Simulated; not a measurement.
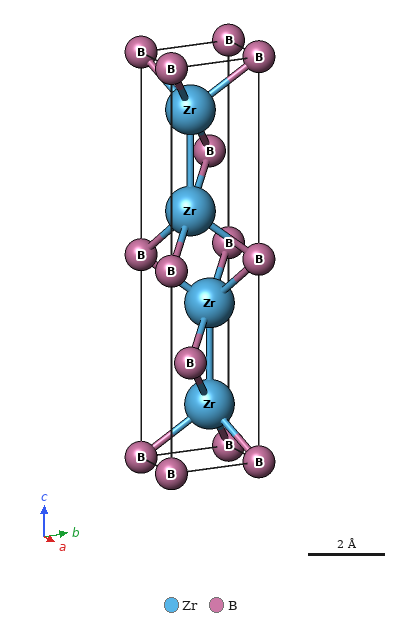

*The input geometry (ball-and-stick view of the cell of the calculation, seen slightly off an axis).*

Near neighbours in the crystal (not all of them lie inside the picture): Zr has 6 B at 2.32 Å and 1 Zr at 2.73 Å; B has 6 Zr at 2.32 Å.

Single-point calculation of ZrB

- system: ZrB (8 atoms in the cell)
- method: DFT r2SCAN, scalar-relativistic, plane waves, PAW, no spin polarisation

The structure was made by swapping elements on the sites of another compound; it need not be a known phase. It belongs to a series of runs on one base structure; here: TiP type (P6_3/mmc, No. 194). Figures and captions count atoms from 1; the log counts them from 0 in places.

Input file
```yaml
crystal:
  lattice:
    - [3.2611451898, 0.0, 0.0]
    - [-1.6305725949, 2.8242345798, 0.0]
    - [0.0, 0.0, 10.9076125705]
  atoms:
    - { symbol: Zr, position: [0.3333333333, 0.6666666667, 0.125] }
    - { symbol: Zr, position: [0.6666666667, 0.3333333333, 0.625] }
    - { symbol: Zr, position: [0.3333333333, 0.6666666667, 0.375] }
    - { symbol: Zr, position: [0.6666666667, 0.3333333333, 0.875] }
    - { symbol: B, position: [0.0, 0.0, 0.0] }
    - { symbol: B, position: [0.0, 0.0, 0.5] }
    - { symbol: B, position: [0.6666666667, 0.3333333333, 0.25] }
    - { symbol: B, position: [0.3333333333, 0.6666666667, 0.75] }
basis:
  ecutwfc: 500
kpoints:
  mp_grid: { grid: [6, 6, 2] }
hamiltonian:
  xc: r2scan
scf:
  occupations: { method: gaussian, width: 0.1 }
  lower_state_search: "off"
output:
  forces: true
  stress: true
  eigenvalues: true
```

Launch command:
```bash
dft run input.yaml --threads 1 --pin off --max-ram 2560MiB --backend cpu --events-out ev --progress --plain --runs-dir out
```

The program's output
```
Engine: dft, x86_64-unknown-linux-gnu
Pseudopotentials: kind: paw
Pseudopotential: Zr, paw, valence charge 12, recommended cutoff 500 eV (meta_gga), Zr.paw
Pseudopotential: B, paw, valence charge 3, recommended cutoff 500 eV (meta_gga), B.paw
Functional definition: r2SCAN
  parameter k0 = 0.174
  parameter k1 = 0.065
  parameter a1 = 4.9479
  exchange = r2scan_x(k0 = k0, k1 = k1, a1 = a1)
  correlation = r2scan_c
Crystal: 8 atoms, lattice volume = 100.462 Å³
Basis set: ecut = 500 eV, 2541 PW (Γ), exchange–correlation on 96×96×320 points (64 copies of the dense FFT grid, shifted against one another)
Bands: 38, of which v1, the nominal top of the filled ones, is band 30 counted from 1 (29 counted from 0)
Symmetry: 24 space group operations
Space group: P63/mmc (ITA 194), of the structure as read, at distance tolerance 4.6e-5 Å
k-points: 14 of 72
Non-local potential: Zr, projectors of the file, l = 0: 3, l = 1: 2, l = 2: 2, l = 3: 2
Non-local potential: B, projectors of the file, l = 0: 2, l = 1: 2, l = 2: 1
PAW form: soft (Blöchl's): semilocal exchange-correlation on the pseudo side does not see the compensation charge
PAW frozen core: Zr, regenerated for the run's functional (the file was generated under x = pbe(κ = 0.804, μ = 0.2195149727645171), c = pbe(β = 0.06672455060314922))
PAW frozen core: B, regenerated for the run's functional (the file was generated under x = pbe(κ = 0.804, μ = 0.2195149727645171), c = pbe(β = 0.06672455060314922))
PAW one-centre angular grid: Zr, 590 points (default); XC on 160 Gauss nodes
PAW one-centre angular grid: B, 302 points (default); XC on 160 Gauss nodes
Initial density: superposition of atomic densities (neutral atoms: chi_scale 0, normalization atom), corrected by the library's trained network
Initial wavefunctions: pseudopotential atomic-orbital guess
Functional: x = r2scan, c = r2scan; τ floored in thin density (d = 2e-4 eV/Å³)
SCF iter   1: F=-17405.266875 eV  HF=-17405.048775 eV  |F-HF|=2.18e-1  |Δ(HF+E_count)|=         —  Δρ=1.03e-2  dr2=9.56e-2  dr2_τ=4.69e-1  ethr=1.77e-3  ⟨swp⟩=4.9  Hψ=2186  notcnv=0
preconditioner: auto → Kerker (q_TF=auto, 2.504 Å⁻¹)  [metal: Δε(μ)=0.064 eV  Ē_g=5.882 eV  σ=0.100 eV  W_gap=0.34  n_scr=26 (ndim 8)  ℏωp=19.6 eV  f_vac=0.000  D(μ)=4.14/eV (n_scr^D=38)]
SCF iter   2: F=-17405.306588 eV  HF=-17405.316017 eV  |F-HF|=9.43e-3  |Δ(HF+E_count)|=   2.67e-1  Δρ=6.97e-3  dr2=4.38e-2  dr2_τ=1.01e-3  ethr=1.59e-4  ⟨swp⟩=2.0  Hψ=1181  notcnv=0  defer=40
SCF iter   3: F=-17405.319482 eV  HF=-17405.320240 eV  |F-HF|=7.59e-4  |Δ(HF+E_count)|=   4.22e-3  Δρ=1.35e-3  dr2=2.52e-3  dr2_τ=5.79e-4  ethr=7.30e-5  ⟨swp⟩=2.5  Hψ=849  notcnv=0  defer=40
SCF iter   4: F=-17405.320338 eV  HF=-17405.320380 eV  |F-HF|=4.24e-5  |Δ(HF+E_count)|=   1.40e-4  Δρ=5.49e-4  dr2=5.21e-4  dr2_τ=1.38e-5  ethr=4.20e-6  ⟨swp⟩=2.0  Hψ=729  notcnv=0  defer=40
SCF iter   5: F=-17405.320505 eV  HF=-17405.320493 eV  |F-HF|=1.25e-5  |Δ(HF+E_count)|=   1.13e-4  Δρ=1.65e-4  dr2=4.28e-5  dr2_τ=7.20e-7  ethr=8.68e-7  ⟨swp⟩=2.0  Hψ=741  notcnv=0  defer=40
SCF iter   6: F=-17405.320521 eV  HF=-17405.320518 eV  |F-HF|=2.12e-6  |Δ(HF+E_count)|=   2.57e-5  Δρ=4.55e-5  dr2=1.92e-6  dr2_τ=4.17e-8  ethr=7.13e-8  ⟨swp⟩=2.0  Hψ=689  notcnv=0  defer=40
SCF iter   7: F=-17405.320521 eV  HF=-17405.320521 eV  |F-HF|=6.41e-8  |Δ(HF+E_count)|=   2.76e-6  Δρ=8.15e-6  dr2=6.57e-8  dr2_τ=4.20e-9  ethr=1.67e-10  ⟨swp⟩=8.2  Hψ=2755  notcnv=0
SCF 1 converged in 7 iterations: F = -17405.320521 eV  dr2 = 6.57e-8
  greatest PAW one-centre occupation: 0.989 electrons in one spin orbital (limit 2), on the Zr atom at site 3 (counted from 0), in its partial waves of l = 0
```

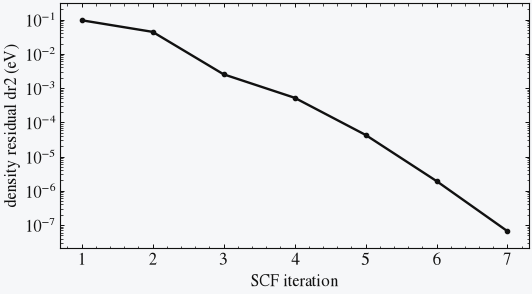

*Convergence of the self-consistent field: density residual dr2 against the SCF iteration.*

The residual falls at every step.

```
SCF converged after 7 iterations
Free energy (F): -17405.320521 eV
Harris-Foulkes:  -17405.320521 eV  (|F-HF|=6.41e-8)
Internal energy: -17405.297411 eV  (E = F + TS)
E sigma→0 (E₀):  -17405.308966 eV
Entropy (-TS):   -0.023110 eV (-2.889 meV/atom)
Fermi energy:    15.168727 eV
--- Per-component energies (eV) ---
  E_band       = -207.625533
  E_kinetic    = 1556.690943
  E_local      = -2290.272123  (includes V_loc(G=0)·N_el)
  E_nonlocal   = 370.943186
  E_hartree    = 730.086647
  E_xc         = -759.950961
  E_vxc        = -1026.223849  (∫ρ·V_xc dr)
  E_paw        = -12206.240232  (= ΣΔE_a)
  E_vpaw       = -337.228244  (= ΣTr[D̂ρ^β])
  E_aug_tail   = 0.000033  (compensation charges beyond the density's cutoff)
  E_vtau       = 58.295771  (kinetic-family band-sum trace: ∫τ·v_τ [+ j·A + Jᵃ·Aᵃ] dr)
  E_ewald      = -4805.822171
  E_core_change = -0.732735  (= ΣΔE_core)
  E_smearing   = -0.023110  (= −TS)
  E_closure    = 0.000000  (closes the sum)
  Σ components = -17405.320521   (vs F -17405.320521, Δ=0.00e0)
--- Forces (eV/Å), atoms counted from 1 ---
  atom   1  Zr     0.00000000     0.00000000    -1.14748923
  atom   2  Zr     0.00000000    -0.00000000    -1.14748923
  atom   3  Zr     0.00000000     0.00000000     1.14748923
  atom   4  Zr    -0.00000000    -0.00000000     1.14748923
  atom   5  B     -0.00000000    -0.00000000     0.00000000
  atom   6  B     -0.00000000     0.00000000    -0.00000000
  atom   7  B      0.00000000     0.00000000     0.00000000
  atom   8  B     -0.00000000    -0.00000000     0.00000000
  max |Σ_I F_I| component: 2.22e-16 eV/Å
--- Stress (GPa, compression-positive) ---
       33.492654      -0.000000       0.000000
       -0.000000      33.492654       0.000000
        0.000000       0.000000      44.549246
  P = ⅓ Tr σ = 37.1782 GPa (371.782 kbar)
--- Band table (eV; the first three rows and the last of 14) ---
  k-point 0: bands = ["-33.9119", "-33.8544", "-33.7492", "-33.6893", "-12.3264", "-11.8867", "-11.2147", "-10.9937", "-10.9937", "-10.9542", "-10.9542", "-10.8492", "-10.8492", "-10.8086", "-10.8086", "-10.7025", "5.7537", "7.2135", "7.3994", "10.4056", "10.5606", "13.1722", "13.1728", "13.1728", "14.2718", "14.3847", "14.3847", "14.6493", "14.6493", "15.0542", "17.0282", "17.0282", "17.4296", "17.4296", "18.3634", "18.3634", "18.5078", "18.6925"]
  k-point 1: bands = ["-33.8883", "-33.8883", "-33.7141", "-33.7141", "-12.1529", "-12.1529", "-10.9767", "-10.9767", "-10.9767", "-10.9767", "-10.9124", "-10.9124", "-10.8262", "-10.8262", "-10.8262", "-10.8262", "6.1834", "6.1834", "8.8029", "8.8029", "12.1735", "12.1735", "13.5101", "13.5101", "13.5101", "13.5101", "14.7418", "14.7418", "16.0851", "16.0851", "16.0851", "16.0851", "17.4356", "17.4356", "17.4356", "17.4356", "18.6983", "18.6983"]
  k-point 2: bands = ["-33.8845", "-33.8336", "-33.7227", "-33.6697", "-12.2581", "-11.8758", "-11.2146", "-11.1968", "-11.1684", "-11.0602", "-11.0558", "-10.9906", "-10.9684", "-10.9067", "-10.8393", "-10.6926", "6.4354", "7.6424", "7.8751", "9.5676", "11.3298", "12.6627", "13.1201", "13.4286", "13.4391", "13.9498", "14.4079", "14.8399", "14.9694", "14.9746", "15.5817", "15.7627", "16.1937", "17.6527", "17.8162", "18.1506", "18.4077", "19.1230"]
  k-point 13: bands = ["-33.7737", "-33.7737", "-33.6148", "-33.6148", "-11.9273", "-11.9273", "-11.5945", "-11.5945", "-11.5930", "-11.5930", "-11.3436", "-11.3436", "-11.3426", "-11.3426", "-10.7889", "-10.7889", "8.8225", "8.8225", "9.0477", "9.0477", "11.8225", "11.8225", "12.2497", "12.2497", "12.9938", "12.9938", "13.9302", "13.9302", "14.0004", "14.0004", "15.4878", "15.4878", "18.4850", "18.4850", "18.9203", "18.9203", "19.5798", "19.5798"]
```

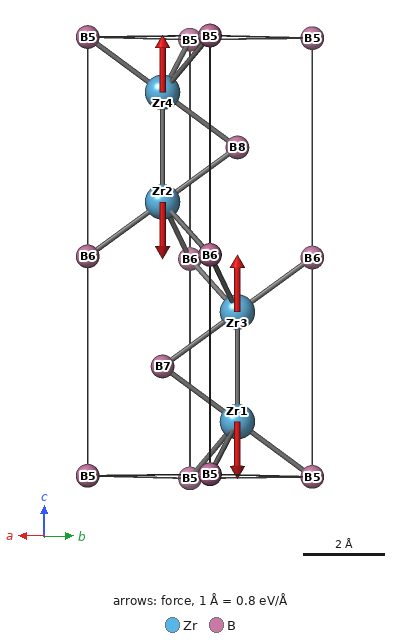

*Forces on the atoms as red arrows (ball-and-stick view of the cell of the calculation, seen at an oblique angle; atoms are numbered from 1 in the order of the input).*

The largest act on all 4 Zr atoms (1.15 eV/Å). The geometry is not a stationary point of this energy.

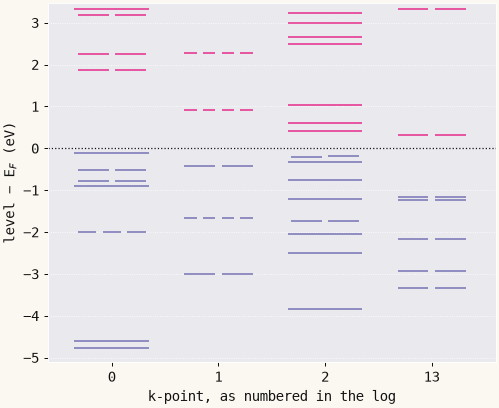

*Kohn–Sham levels near the Fermi level (dotted) at the few k-points that the log prints; levels within 0.02 eV of each other stand side by side.*

The system is metallic on the full mesh.

Summary

| quantity | value |
| --- | --- |
| outcome | converged |
| space group (tolerance 0.01 Å) | P6₃/mmc (194) |
| electrons treated | 60 |
| free energy | −17405.3205 eV |
| Fermi energy | 15.169 eV |
| gap on the k-point mesh | none (metallic) |
| pressure | 37.18 GPa |
| largest force (length of the vector) | 1.147 eV/Å |
| hardware | 1 thread of an x86-64 CPU, shared host |
| wall time | 17 s |
| peak memory | 0.59 GiB |

Notes

The cell is under a pressure of 37 GPa at this level, so it is not at its equilibrium volume.
